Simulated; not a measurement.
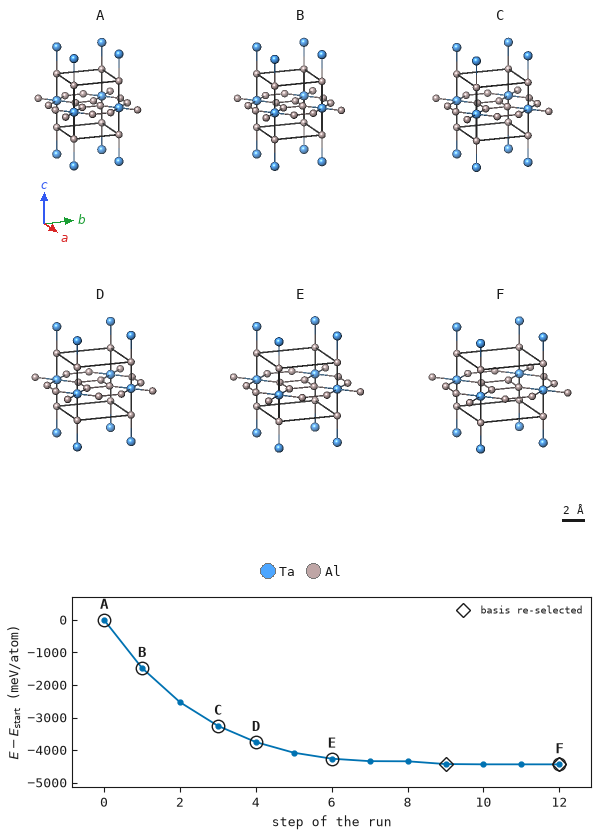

Frames of a relaxation of solid TaAl₅ (a generated structure, set up in P4/mmm) (coarse preliminary run), marked on the history of the run. Style: ball-and-stick. Shown: the cell of the calculation, slightly off an axis.

Level of theory: DFT PBE, scalar-relativistic, plane waves, PAW.

The input:
```yaml
crystal:
  lattice:
    - [4.54853978, 0.0, 0.0]
    - [0.0, 4.54853978, 0.0]
    - [0.0, 0.0, 5.25142127]
  atoms:
    - { symbol: Ta, position: [0.0, 0.0, 0.5] }
    - { symbol: Al, position: [0.70096638, 0.70096638, 0.5] }
    - { symbol: Al, position: [0.29903362, 0.29903362, 0.5] }
    - { symbol: Al, position: [0.29903362, 0.70096638, 0.5] }
    - { symbol: Al, position: [0.70096638, 0.29903362, 0.5] }
    - { symbol: Al, position: [0.0, 0.0, 0.0] }
basis:
  ecutwfc: 420
kpoints:
  mp_grid: { grid: [4, 4, 4] }
hamiltonian:
  xc: pbe
scf:
  occupations: { method: gaussian, width: 0.1 }
  lower_state_search: "off"
output:
  forces: true
  stress: true
  eigenvalues: true
relax:
  adjacent_minimum: "off"
  f_tol: 0.04
  max_steps: 70
  cell: { stress_tol: 0.4 }
```

Run as
```bash
dft run input.yaml --threads 1 --pin off --max-ram 2560MiB --backend cpu --events-out ev --progress --plain --runs-dir out
```

> What happens along the run?

After 10 accepted moves (12 points after the start) the energy has fallen by 4439 meV per atom. Largest force component: 4.1 eV/Å at the start, 0.0015 eV/Å at the end. Pressure: 98.29 GPa at the start and −0.01 GPa at the end. At 2 points the geometry stayed and the basis and grid were re-selected for the new cell (energy shift of 84.9 meV per atom at most each time). The largest moves relative to the cell, 0.13 Å, are those of Al2, Al3, Al4 and Al5. Al2 goes along [1 1 0]. Ta stays in place. The drawn cell changes as follows: a = b 4.549 → 6.323 Å (+39.0 %), c 5.251 → 5.170 Å (−1.5 %); the volume changes by +90.3 %. Among the contacts that change: Al2–Al4 1.828 → 2.732 Å, Ta1–Al2 1.924 → 2.539 Å, Ta1–Al6 2.626 → 2.585 Å. The space group stays P4/mmm (No. 123). Energy changes below include the shifts from bases selected anew. From step 0 to 1: Al atoms move most (0.02 Å), volume +9.8 %, energy −1479 meV per atom. From step 1 to 3: Al atoms move most (0.04 Å), volume +18.8 %, energy −1776 meV per atom. From step 3 to 4: volume +8.3 %, energy −499 meV per atom. From step 4 to 6: Al atoms move most (0.02 Å), volume +17.6 %, energy −511 meV per atom. From step 6 to 12: Al atoms move most (0.03 Å), volume +14.4 %, energy −174 meV per atom.

```tsv
step	E − E(0), meV/atom	largest force component, eV/Å	pressure, GPa	volume, Å³/atom	note
0	0.00	4.0935	98.29	18.108	
1	-1479.11	2.3051	68.02	19.882	
2	-2528.26	1.0036	46.28	21.721	
3	-3255.26	0.3941	31.02	23.625	
4	-3754.35	0.2011	20.15	25.595	
5	-4080.98	0.0281	11.46	27.891	
6	-4265.04	0.0975	5.39	30.112	
7	-4340.39	0.0599	1.12	32.218	
8	-4344.92	0.0040	-0.10	32.990	
9	-4429.79	0.0403	1.60	32.990	same geometry, new basis
10	-4438.35	0.0023	0.30	34.144	
11	-4438.64	0.0012	-0.01	34.456	
12	-4438.94	0.0015	-0.01	34.456	same geometry, new basis
```

The PBE cell relaxation behind this (6 atoms in its input) took 94 s of wall time on one thread of Intel Xeon at 2.5 GHz (Skylake/Cascade Lake), with a peak memory of 0.47 GiB. The host was shared, and the program was a development build.
